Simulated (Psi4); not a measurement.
**Run report: AlHSClF, excited-state calculation**

AlHSClF, SMILES [F][Al]([SH])[Cl], computed with TDDFT (PBE)/6-31G**, RKS (Psi4 1.11).

The geometry was optimised with PBE/6-31G**.

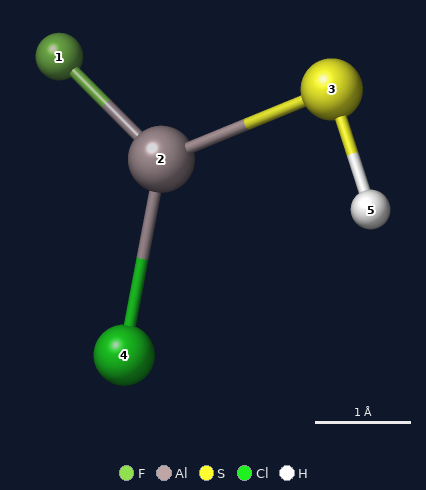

**Figure 1.** The structure as given in the input (ball-and-stick view, seen at a tilt; atoms are numbered from 1 in the order of the input). Sticks mark near contacts. Bond lengths as drawn: Al–Cl 2.10 Å, Al–F 1.66 Å, Al–S 2.18 Å and H–S 1.36 Å.

## Input (alclfhs.py)
```python
import psi4

psi4.set_memory('1600 MB')
psi4.set_num_threads(1)
psi4.core.set_output_file('output.dat', False)

geom = psi4.geometry("""
0 1
F     -1.055376    -1.623214     1.140129
Al    -0.408916    -0.434121     0.178644
S      1.664934     0.170520     0.461449
Cl    -1.607236     0.468883    -1.295366
H      1.577211     1.086570    -0.539041
""")

options = {'basis': '6-31G**', 'reference': 'rks', 'save_jk': True}
psi4.set_options(options)

from psi4.driver.procrouting.response.scf_response import tdscf_excitations
E, wfn = psi4.energy('PBE', return_wfn=True)
states = tdscf_excitations(wfn, states=6, tda=False)
for k, s in enumerate(states, 1):
    print(f"root {k}: {s['EXCITATION ENERGY'] * 27.211386:.4f} eV  f = {s['OSCILLATOR STRENGTH (LEN)']:.4f}  {s['SYMMETRY']}")
print(f'total energy {E:.8f} hartree = {E * 27.211386:.5f} eV')
```

Machine: 1 thread of AMD EPYC (Zen 3), 64 GiB of memory available, shared host.

Command:
```bash
python alclfhs.py
```

## The program's output
```
=> Loading Basis Set <=

    Name: 6-31G**
    Role: ORBITAL
    Keyword: BASIS

         ---------------------------------------------------------
                                   SCF
                              RKS Reference
                        1 Threads,   1525 MiB Core
         ---------------------------------------------------------

  ==> Geometry <==

    Molecular point group: c1
    Full point group: C1

    Geometry (in Angstrom), charge = 0, multiplicity = 1:

       Center              X                  Y                   Z               Mass
    ------------   -----------------  -----------------  -----------------  -----------------
         F           -0.770409156146    -1.451102165786     1.180562372603    18.998403162730
         AL          -0.123949156146    -0.262009165786     0.219077372603    26.981538530000
         S            1.949900843854     0.342631834214     0.501882372603    31.972071174400
         CL          -1.322269156146     0.640994834214    -1.254932627397    34.968852682000
         H            1.862177843854     1.258681834214    -0.498607627397     1.007825032230

  Running in c1 symmetry.

  Rotational constants: A =      0.14410  B =      0.07216  C =      0.04808 [cm^-1]
  Rotational constants: A =   4320.09270  B =   2163.19357  C =   1441.42907 [MHz]
  Nuclear repulsion =  242.518507159494220

  Charge       = 0
  Multiplicity = 1
  Electrons    = 56
  Nalpha       = 28
  Nbeta        = 28

  ==> Algorithm <==

  SCF Algorithm Type is DF.
  DIIS enabled.
  MOM disabled.
  Fractional occupation disabled.
  Guess Type is SAD.
  Energy threshold   = 1.00e-06
  Density threshold  = 1.00e-06
  Integral threshold = 1.00e-12

  ==> Primary Basis <==

  Basis Set: 6-31G**
    Blend: 6-31G**
    Number of shells: 33
    Number of basis functions: 77
    Number of Cartesian functions: 77
    Spherical Harmonics?: false
    Max angular momentum: 2

  ==> DFT Potential <==

   => LibXC <=

    Version 7.1.2

   => Composite Functional: PBE <=

    PBE GGA Exchange-Correlation Functional

    Deriv               =              1
    GGA                 =           TRUE
    Meta                =          FALSE

    Exchange Hybrid     =          FALSE
    MP2 Hybrid          =          FALSE

   => Exchange Functionals <=

    1.0000     XC_GGA_X_PBE

   => Correlation Functionals <=

    1.0000     XC_GGA_C_PBE

   => LibXC Density Thresholds  <==

    XC_GGA_C_PBE:  1.00E-12
    XC_GGA_X_PBE:  1.00E-15

   => Molecular Quadrature <=

    Radial Scheme          =       TREUTLER
    Pruning Scheme         =           NONE
    Nuclear Scheme         =       TREUTLER

    Blocking Scheme        =         OCTREE
    BS radius alpha        =              1
    Pruning alpha          =              1
    Radial Points          =             75
    Spherical Points       =            302
    Total Points           =         108278
    Total Blocks           =            878
    Max Points             =            255
    Max Functions          =             74
    Weights Tolerance      =       1.00E-15

   => Loading Basis Set <=

    Name: (6-31G** AUX)
    Role: JKFIT
    Keyword: DF_BASIS_SCF

  ==> Integral Setup <==

  DFHelper Memory: AOs need 0.024 GiB; user supplied 0.940 GiB.
  SCF_SUBTYPE=INCORE selected. In-core MEM_DF algorithm will be used.
  Using in-core AOs.

  ==> MemDFJK: Density-Fitted J/K Matrices <==

    J tasked:                   Yes
    K tasked:                    No
    wK tasked:                   No
    Memory [MiB]:               962
    Algorithm:                 Core
    Schwarz Cutoff:           1E-12
    Mask sparsity (%):       4.3178
    Fitting Condition:        1E-10

   => Auxiliary Basis Set <=

  Basis Set: (6-31G** AUX)
    Blend: CC-PVDZ-JKFIT
    Number of shells: 141
    Number of basis functions: 496
    Number of Cartesian functions: 496
    Spherical Harmonics?: false
    Max angular momentum: 3

  Cached 100.0% of DFT collocation blocks in 0.178 [GiB].

  Minimum eigenvalue in the overlap matrix is 6.4340671757E-03.
  Reciprocal condition number of the overlap matrix is 1.1667723218E-03.
    Using symmetric orthogonalization.

  ==> Pre-Iterations <==

  SCF Guess: Superposition of Atomic Densities via on-the-fly atomic UHF (no occupation information).

   -------------------------
    Irrep   Nso     Nmo
   -------------------------
     A         77      77
   -------------------------
    Total      77      77
   -------------------------

  ==> Iterations <==

                           Total Energy        Delta E     RMS |[F,P]|

   @DF-RKS iter SAD: -1200.41608798653351   -1.20042e+03   0.00000e+00
   @DF-RKS iter   1: -1200.65340918689208   -2.37321e-01   7.54687e-03 DIIS/ADIIS
   @DF-RKS iter   2: -1200.32944537909475    3.23964e-01   1.46074e-02 DIIS/ADIIS
   @DF-RKS iter   3: -1200.78543221782184   -4.55987e-01   2.76787e-03 DIIS/ADIIS
   @DF-RKS iter   4: -1200.80714839787947   -2.17162e-02   5.52721e-04 DIIS/ADIIS
   @DF-RKS iter   5: -1200.80780508579278   -6.56688e-04   2.85804e-04 DIIS/ADIIS
   @DF-RKS iter   6: -1200.80814313956762   -3.38054e-04   5.66291e-05 DIIS
   @DF-RKS iter   7: -1200.80815159562030   -8.45605e-06   1.82169e-05 DIIS
   @DF-RKS iter   8: -1200.80815259803035   -1.00241e-06   4.25983e-06 DIIS
   @DF-RKS iter   9: -1200.80815264476882   -4.67385e-08   1.29422e-06 DIIS
   @DF-RKS iter  10: -1200.80815265145839   -6.68956e-09   1.62733e-07 DIIS
  Energy and wave function converged.

  ==> Post-Iterations <==

   Electrons on quadrature grid:
      Ntotal   =   55.9999962823 ; deviation = -3.718e-06

    Orbital Energies [Eh]
    ---------------------

    Doubly Occupied:

       1A   -100.687662     2A    -88.086810     3A    -55.466148
       4A    -24.260991     5A     -9.186484     6A     -7.699416
       7A     -7.007946     8A     -7.002890     9A     -7.002217
      10A     -5.721838    11A     -5.717973    12A     -5.713303
      13A     -4.002721    14A     -2.609091    15A     -2.604414
      16A     -2.603293    17A     -1.052447    18A     -0.754369
      19A     -0.680888    20A     -0.424591    21A     -0.390938
      22A     -0.370411    23A     -0.355471    24A     -0.351926
      25A     -0.313784    26A     -0.308481    27A     -0.295163
      28A     -0.257392

    Virtual:

      29A     -0.075947    30A     -0.053312    31A     -0.023033
      32A      0.025631    33A      0.057008    34A      0.114825
      35A      0.138090    36A      0.162397    37A      0.192666
      38A      0.264090    39A      0.314648    40A      0.331542
      41A      0.342753    42A      0.364556    43A      0.398940
      44A      0.408602    45A      0.458908    46A      0.492048
      47A      0.498427    48A      0.525288    49A      0.575213
      50A      0.611286    51A      0.663699    52A      0.690346
      53A      0.766226    54A      0.777223    55A      0.801392
      56A      0.805050    57A      0.877782    58A      0.909244
      59A      1.012639    60A      1.097217    61A      1.173928
      62A      1.207102    63A      1.215291    64A      1.282279
      65A      1.578469    66A      1.776485    67A      1.781062
      68A      1.912720    69A      1.928200    70A      1.950750
      71A      1.980898    72A      2.046716    73A      2.484135
      74A      2.613915    75A      3.854009    76A      4.093930
      77A      4.166482

    Final Occupation by Irrep:
              A
    DOCC [    28 ]
    NA   [    28 ]
    NB   [    28 ]

  @DF-RKS Final Energy: -1200.80815265145839

   => Energetics <=

    Nuclear Repulsion Energy =            242.5185071594942201
    One-Electron Energy =               -2146.0748142475354143
    Two-Electron Energy =                 785.6340497912245837
    DFT Exchange-Correlation Energy =     -82.8858953546419883
    Empirical Dispersion Energy =           0.0000000000000000
    VV10 Nonlocal Energy =                  0.0000000000000000
    Total Energy =                      -1200.8081526514583857

Computation Completed

Properties will be evaluated at   0.000000,   0.000000,   0.000000 [a0]

Properties computed using the SCF density matrix

 Multipole Moments:

 ------------------------------------------------------------------------------------
     Multipole            Electronic (a.u.)      Nuclear  (a.u.)        Total (a.u.)
 ------------------------------------------------------------------------------------

 L = 1.  Multiply by 2.5417464519 to convert [e a0] to [Debye]
 Dipole X            :         -3.5753597            3.8493613            0.2740016
 Dipole Y            :         -1.9031300            2.2141254            0.3109954
 Dipole Z            :          0.4152409           -0.6222436           -0.2070027
 Magnitude           :                                                    0.4632981

 ------------------------------------------------------------------------------------

	total time  =          6 seconds =       0.10 minutes

******************************************************************************************
**********                               WARNING                                **********
**********       The names of excited state variables changed between 1.5       **********
**********     and 1.6. For a quick solution, remove the symmetry specifier     **********
**********   from the variable name. For full details, see 'Notes on Psivars'   **********
**********                        in the documentation.                         **********
******************************************************************************************

         ---------------------------------------------------------
                         TDSCF excitation energies
         ---------------------------------------------------------

  ==> Options <==

     Residual threshold  : 1.0000e-04
     Initial guess       : denominators
     Reference           : RHF
     Solver type         : RPA (Hamiltonian)

  ==> Requested Excitations <==

      6 singlet states with A symmetry

  ==> Seeking the lowest 6 singlet states with A symmetry

                        Generalized Hamiltonian Solver

  ==> Options <==

    Max number of iterations        = 60
    Eigenvector tolerance           = 1.0000e-04
    Max number of expansion vectors = 1200

  => Iterations <=
                              Max[D[value]]     Max[|R|]   # vectors
  HamiltonianSolver iter   1:   2.47669e-01  8.06939e-02     24
  HamiltonianSolver iter   2:   2.39739e-03  2.83881e-02     30
  HamiltonianSolver iter   3:   1.77793e-04  1.02767e-02     42
  HamiltonianSolver iter   4:   1.66874e-05  3.45684e-03     54
  HamiltonianSolver iter   5:   1.48914e-06  1.23328e-03     66
  HamiltonianSolver iter   6:   1.07552e-07  4.78004e-04     78
  HamiltonianSolver iter   7:   1.56890e-08  1.55672e-04     88
  HamiltonianSolver iter   8:   1.47147e-09  5.94397e-05     94      Converged

******************************************************************************************
**********                               WARNING                                **********
**********  Length-gauge rotatory strengths are **NOT** gauge-origin invariant  **********
******************************************************************************************

                                    Excitation Energy         Total Energy        Oscillator Strength             Rotatory Strength
     #   Sym: GS->ES (Trans)        au              eV              au          au (length)    au (velocity)    au (length)    au (velocity)
    ---- -------------------- --------------- --------------- --------------- --------------- --------------- --------------- ---------------
     1        A->A (1 A)       0.18576         5.05491        -1200.62239      0.0253          0.0168         -0.0000         -0.0000
     2        A->A (1 A)       0.21576         5.87124        -1200.59239      0.0050          0.0002          0.0000         -0.0000
     3        A->A (1 A)       0.23052         6.27274        -1200.57763      0.0692          0.0588         -0.0004         -0.0004
     4        A->A (1 A)       0.23664         6.43939        -1200.57151      0.0258          0.0167          0.0003          0.0002
     5        A->A (1 A)       0.24199         6.58501        -1200.56616      0.0077          0.0080          0.0001          0.0000
     6        A->A (1 A)       0.24523         6.67297        -1200.56293      0.0034          0.0033          0.0005          0.0005

Contributing excitations and de-excitations
Only contributions with abs(coeff) > 1.00e-01 will be printed:

Excited State    1 (1 A):   0.18576 au   245.27 nm f = 0.0253
  Sums of squares: Xssq =  1.000473e+00; Yssq =  4.727539e-04; Xssq - Yssq =  1.000000e+00
     28a  ->  29a     0.998384 (99.677%)

Excited State    2 (1 A):   0.21576 au   211.17 nm f = 0.0050
  Sums of squares: Xssq =  1.001309e+00; Yssq =  1.308692e-03; Xssq - Yssq =  1.000000e+00
     25a  ->  29a     0.154112 ( 2.375%)
     27a  ->  29a    -0.516114 (26.637%)
     28a  ->  30a     0.839377 (70.455%)

Excited State    3 (1 A):   0.23052 au   197.66 nm f = 0.0692
  Sums of squares: Xssq =  1.001685e+00; Yssq =  1.685083e-03; Xssq - Yssq =  1.000000e+00
     25a  ->  29a     0.521453 (27.191%)
     27a  ->  29a     0.762941 (58.208%)
     28a  ->  30a     0.365858 (13.385%)

Excited State    4 (1 A):   0.23664 au   192.54 nm f = 0.0258
  Sums of squares: Xssq =  1.000320e+00; Yssq =  3.197801e-04; Xssq - Yssq =  1.000000e+00
     26a  ->  29a     0.990278 (98.065%)
     27a  ->  30a    -0.111804 ( 1.250%)

Excited State    5 (1 A):   0.24199 au   188.28 nm f = 0.0077
  Sums of squares: Xssq =  1.000567e+00; Yssq =  5.671537e-04; Xssq - Yssq =  1.000000e+00
     27a  ->  30a    -0.422309 (17.835%)
     28a  ->  31a    -0.898131 (80.664%)

Excited State    6 (1 A):   0.24523 au   185.80 nm f = 0.0034
  Sums of squares: Xssq =  1.000574e+00; Yssq =  5.736559e-04; Xssq - Yssq =  1.000000e+00
     25a  ->  30a    -0.145824 ( 2.126%)
     27a  ->  30a    -0.891255 (79.434%)
     28a  ->  31a     0.416250 (17.326%)

******************************************************************************************
**********                               WARNING                                **********
**********       The names of excited state variables changed between 1.5       **********
**********     and 1.6. For a quick solution, remove the symmetry specifier     **********
**********   from the variable name. For full details, see 'Notes on Psivars'   **********
**********                        in the documentation.                         **********
******************************************************************************************
```

## Standard output
```
root 1: 5.0549 eV  f = 0.0253  A
root 2: 5.8712 eV  f = 0.0050  A
root 3: 6.2727 eV  f = 0.0692  A
root 4: 6.4394 eV  f = 0.0258  A
root 5: 6.5850 eV  f = 0.0077  A
root 6: 6.6730 eV  f = 0.0034  A
total energy -1200.80815265 hartree = -32675.65415 eV
```

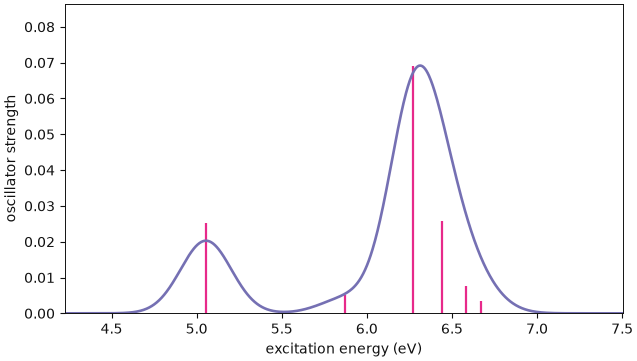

**Figure 2.** Computed excitations as sticks (degenerate states added up, dark ones marked on the axis), with a Gaussian envelope of 0.35 eV full width at half maximum, scaled to the tallest. Of the 6 states the lowest lies at 5.05 eV (f = 0.025); the strongest line is at 6.27 eV, or 198 nm (f = 0.069).

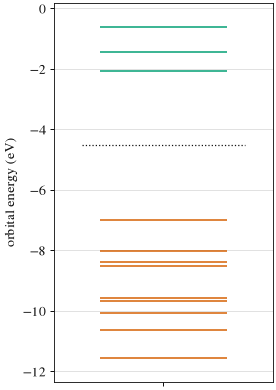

**Figure 3.** Orbital energies near the frontier; the dotted line parts filled from empty levels, and levels within 0.02 eV of each other stand side by side. Highest filled −7.00 eV, lowest empty −2.07 eV, 4.93 eV apart.

## Summary

```csv
quantity,value
outcome,converged
total energy,−1200.808153 hartree
basis functions,77
HOMO,−7.00 eV
LUMO,−2.07 eV
dipole moment,1.18 D
lowest excitation,5.05 eV
wall time,36 s
peak memory,0.41 GiB
```
